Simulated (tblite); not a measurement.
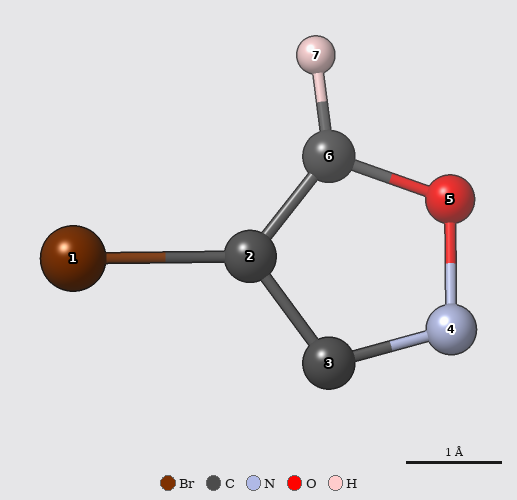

Starting structure of C₃HBrNO (multiplicity 2). The picture is a ball-and-stick view, seen face on.

The calculation used GFN2-xTB geometry optimisation, gas phase (tblite).

```xyz
7

Br    2.4745   -0.3949   -0.4522
C     0.6399   -0.2868   -0.0875
C    -0.2659   -1.3443   -0.1960
N    -1.5076   -0.9390    0.1368
O    -1.3821    0.3904    0.5065
C    -0.0890    0.7740    0.3586
H     0.1335    1.8055    0.6063
```

> What does the optimiser find from here?

The largest moves after the best rigid fit, 0.060 Å, are those of Br1 and C3. By element the largest moves are Br 0.060 Å, C 0.060 Å, H 0.056 Å, N 0.025 Å, O 0.012 Å. Some distances before and after: C3–N4 1.348 → 1.276 Å, O5–C6 1.357 → 1.337 Å, N4–O5 1.386 → 1.366 Å, C2–C3 1.397 → 1.412 Å. Among the angles between lasting bonds that change: Br1–C2–C3 125.2° → 130.6°, C3–C2–C6 105.5° → 102.0°, C2–C6–H7 134.9° → 131.5°. After 15 geometry steps the energy has fallen by 17.3 kJ/mol. The run took 0.17 s on 1 thread of Intel(R) Xeon(R) Processor @ 2.50GHz (shared host).

The structure at the end:

```xyz
7

Br    2.4771   -0.3358   -0.4399
C     0.6481   -0.3095   -0.0855
C    -0.3232   -1.3289   -0.1885
N    -1.4871   -0.9276    0.1451
O    -1.3794    0.3882    0.4954
C    -0.1009    0.7538    0.3562
H     0.1687    1.7648    0.5898
```

After the run, drawn alike:

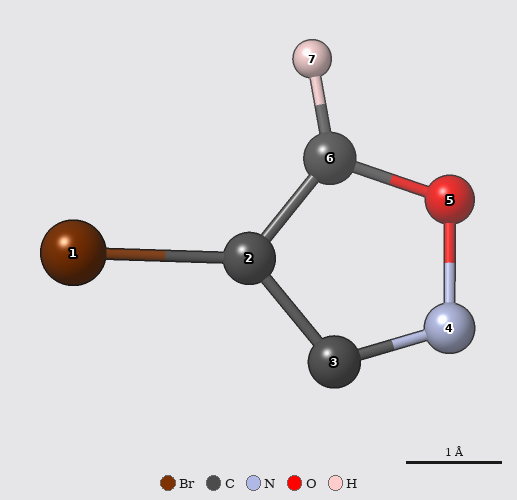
